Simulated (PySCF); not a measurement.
# C₉H₁₁Cl (SMILES CCCC1=CC=C/C1=C/Cl): what the fields show

Input

```
{"job": {"kind": "nmr", "xc": "PBE0", "basis": "pcSseg-1"}, "charge": 0, "multiplicity": 1}
C     -2.312131    -0.787812     0.521963
C     -1.896237     0.442119    -0.273502
C     -0.732814     0.140358    -1.230609
C      0.512834    -0.209342    -0.492202
C      1.010701    -1.447301    -0.286402
C      2.209164    -1.367692     0.528492
C      2.447137    -0.079486     0.826704
C      1.405556     0.734264     0.196406
C      1.409157     2.070687     0.272727
Cl     0.285730     3.131450    -0.450728
H     -3.142501    -0.550677     1.183209
H     -1.482500    -1.149465     1.125328
H     -2.624882    -1.587470    -0.146229
H     -2.745935     0.803184    -0.856912
H     -1.602606     1.235010     0.416135
H     -1.011123    -0.700331    -1.870078
H     -0.558775     1.008564    -1.868879
H      0.599852    -2.367367    -0.661554
H      2.789820    -2.220688     0.829984
H      3.250938     0.329900     1.408146
H      2.179693     2.589039     0.827527
```

Launched as:

```sh
OMP_NUM_THREADS=1 python probes_run.py task.json out
```

Geometry: GFN2-xTB.

Method: PBE0/pcSseg-1, SCF density, gas phase, non-relativistic in PySCF 2.14.0.

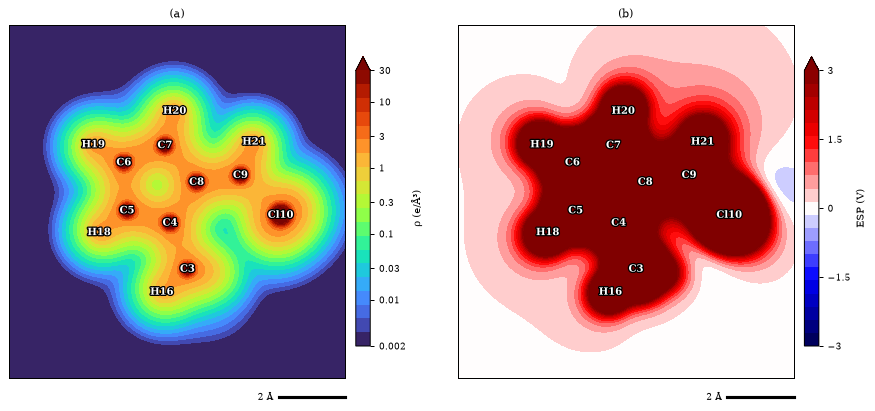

Figure 1. (a) total electron density; (b) electrostatic potential on the plane of atoms C8, C9 and Cl10.

**Interpret the plot.**

The plane passes through C, Cl and H nuclei.
C–C (1.34 Å): ρ is about 2.3 e/Å³ halfway.
C–Cl (1.71 Å): ρ at the midpoint is about 1.5 e/Å³.
C–H (1.07 Å): the density is about 2 e/Å³ at the midpoint.
C–C (1.45 Å): ρ is about 1.9 e/Å³ halfway.
The potential has no marked negative region in this plane.

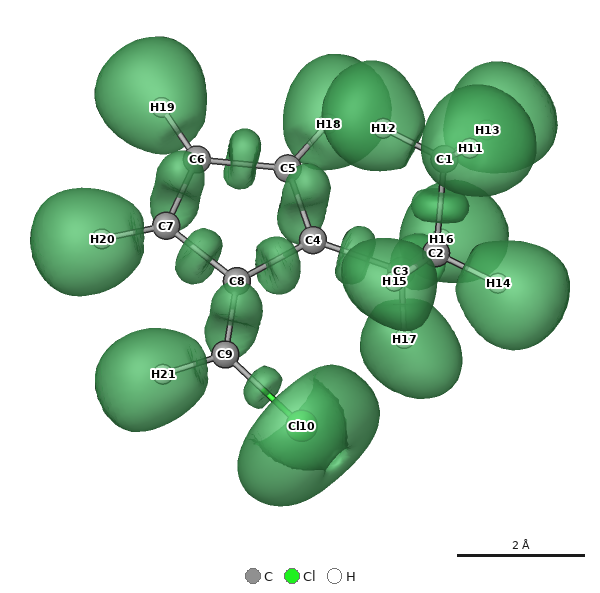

Figure 2. Isosurface of the electron localisation function at 0.8 (green), seen at a tilt. Core shells and regions of very low density are left out.

**Where are the electrons localised?**

The ELF exceeds this value in nine regions between bonded C–C atoms (shared pairs), one region between bonded C–Cl atoms (shared pairs), eleven regions around hydrogen nuclei and one ring or bowl of non-bonding electrons around Cl. Profiles from the grid: C–C (1.34 Å): the ELF peaks at about 0.95 between the atoms: a multiple bond. C–Cl (1.71 Å): the ELF peaks at about 0.90 between the atoms, as expected for localised, covalent bonding.

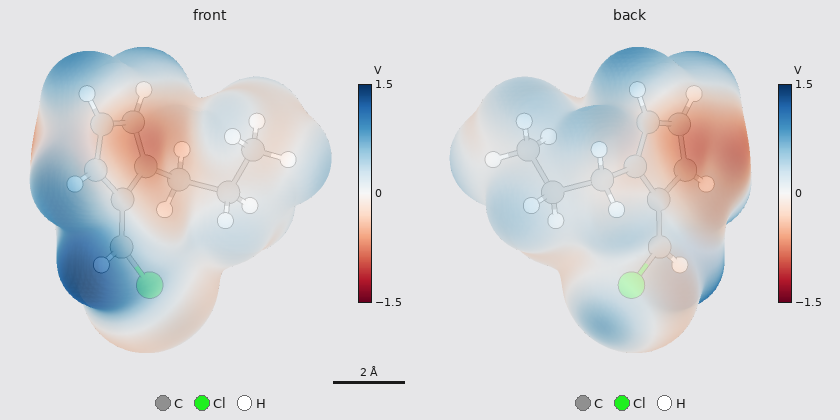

Figure 3. The electrostatic potential painted on the density surface at 0.002 e/bohr³, seen from the front and from behind; red is negative and blue positive.

**Where is the surface potential most negative and most positive?**

The most negative region (about −0.8 V) lies over the π face of C4, C5, C6 and C7, the most positive (about +1.4 V) over H21. Cl10 shows a σ-hole: about +0.7 V at the tip opposite its bond, against about −0.2 V on its flanks.

**What dipole moment does the calculation give?**

Its dipole moment is 0.49 D.

Cost: the PBE0/pcSseg-1 NMR shielding run behind this (21 atoms in its input) took 73 s of wall time on one thread of Arm Neoverse V1, with a peak memory of 1.1 GiB. The host was shared, so the time is rough.
